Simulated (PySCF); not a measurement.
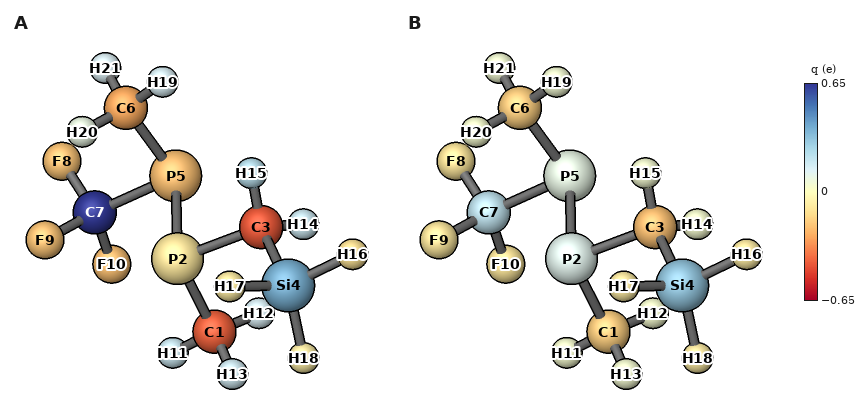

Atomic charges of one calculation by 2 schemes, on one colour scale. Computed geometry: GFN2-xTB optimisation. No frequency run is at hand to confirm it as a minimum. Method: PBE0/pcSseg-1 (PySCF 2.14.0).

The schemes are ESP-fitted, Hirshfeld. Which panel shows which?

A ESP-fitted, B Hirshfeld.

List the charges (e), one line for each set of equivalent atoms.

```csv
atom,ESP-fitted,Hirshfeld
C1,−0.41,−0.17
P2,−0.09,0.11
C3,−0.43,−0.21
Si4,0.37,0.31
P5,−0.21,0.09
C6,−0.26,−0.17
C7,0.64,0.21
F8,−0.20,−0.10
F9,−0.20,−0.09
F10,−0.21,−0.09
H11,0.18,0.04
H12,0.14,0.04
H13,0.16,0.04
H14,0.17,0.04
H15,0.22,0.04
H16,−0.11,−0.08
H17,−0.08,−0.07
H18,−0.06,−0.07
H19,0.14,0.05
H20,0.08,0.04
H21,0.13,0.05
```

The geometry is semi-empirical. Around P, Si such bond lengths and angles can be off by a tenth of an ångström or more and by several degrees, and values that hang on the shape move with them.

Cost: the PBE0/pcSseg-1 NMR shielding run behind this (21 atoms in its input) took 2 min (wall time) on one thread of Arm Neoverse N1, with a peak memory of 1.2 GiB. The host was shared, so the time is rough.
